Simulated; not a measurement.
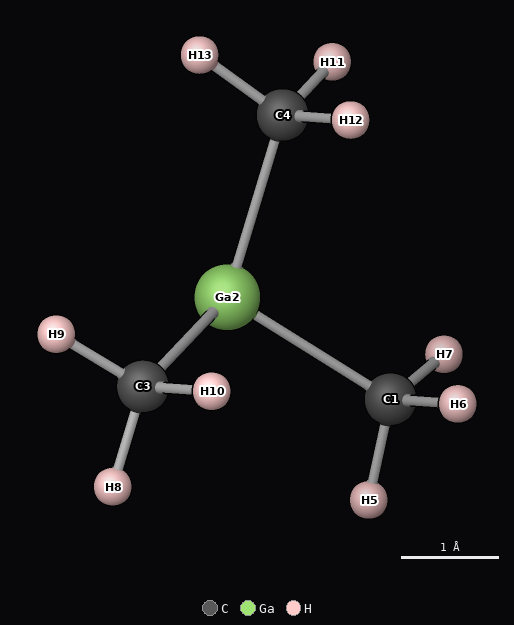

Fig. 1: The input geometry (ball-and-stick view, seen at a tilt; atoms are numbered from 1 in the order of the input). Sticks mark near contacts. Bond lengths as drawn: C–Ga 2.05 Å and C–H 1.11 Å.

## Run report: C$_{3}$H$_{9}$Ga (charge −1), single-point calculation

The run: single-point calculation of C$_{3}$H$_{9}$Ga, charge −1, multiplicity 2. Method and program: BLYP/def2-SVP, UKS.

The geometry was optimised with wB97X-V/def2-SVP.

## What the program printed
```
Functional definition: BLYP
  name "BLYP"
  parameter beta = 0.0042
  parameter a = 0.04918
  parameter b = 0.132
  parameter c = 0.2533
  parameter d = 0.349
  exchange = b88_x(beta = beta)
  correlation = lyp_c(a = a, b = b, c = c, d = d)
1351 factors; their error is unknown
mean field evaluation 1: about -55610.9456 eV, gradient 5.7e1 eV
mean field evaluation 2: about -55581.1819 eV, gradient 9.0e1 eV
mean field evaluation 4: about -55625.7666 eV, gradient 2.9e0 eV
mean field evaluation 8: about -55625.8162 eV, gradient 3.1e-2 eV
mean field evaluation 16: about -55625.7651 eV, gradient 6.7e-5 eV
mean field -55625.76506733 eV, -2044.2091617265 hartree, gradient 6.7e-5 eV, S^2 0.750713; 0 other end points of the search recorded, 0 dependent functions left out
reference -55625.76542786 eV, -2044.2091749757 hartree; 30, 29 occupied and 89, 90 virtual orbitals, 1351 factors
Total energy: -55625.76542786 eV, -2044.2091749757 hartree
```

This output came from the following input.

## Input
```yaml
crystal:
  periodic: [false, false, false]
  atoms:
    - symbol: C
      position_ang: [-0.347057, 1.607083, -0.994316]
    - symbol: Ga
      position_ang: [0.533175, -0.190948, -0.535535]
    - symbol: C
      position_ang: [1.394218, -0.027149, 1.321850]
    - symbol: C
      position_ang: [-0.940481, -1.617954, -0.434569]
    - symbol: H
      position_ang: [0.384417, 2.436661, -1.039173]
    - symbol: H
      position_ang: [-1.099157, 1.876930, -0.223403]
    - symbol: H
      position_ang: [-0.873637, 1.582859, -1.967686]
    - symbol: H
      position_ang: [2.184934, 0.746776, 1.354513]
    - symbol: H
      position_ang: [1.852198, -0.976574, 1.659748]
    - symbol: H
      position_ang: [0.631352, 0.254084, 2.077972]
    - symbol: H
      position_ang: [-1.477595, -1.738646, -1.394901]
    - symbol: H
      position_ang: [-1.696775, -1.339915, 0.329286]
    - symbol: H
      position_ang: [-0.545615, -2.613217, -0.153797]
basis:
  gaussian: {orbitals: def2-SVP}
total_charge: -1
magnetization: {spin_polarized: true, initial_magnetization: 1}
hamiltonian: {xc: {name: BLYP}}
```

Command:
```bash
dft run input.yaml --threads 8 --pin off --max-ram 17400MiB --events-out events.jsonl --progress --plain --runs-dir runs
```

## Results in brief

| quantity | value |
| --- | --- |
| outcome | converged |
| total energy | −2044.209175 hartree |
| basis functions | 119 |
| ⟨S²⟩ | 0.751 |
| SCF solution under orbital rotations | stable |
| hardware | 8 threads of AMD EPYC (Zen 5), 32 GiB of memory available, shared host |
| peak memory | 0.23 GiB |

Cost: the run behind this (13 atoms in its input) took 0.44 s on 8 threads of AMD EPYC 9R45 (Zen 5). The machine was shared, so the time is rough. The program was a development build.
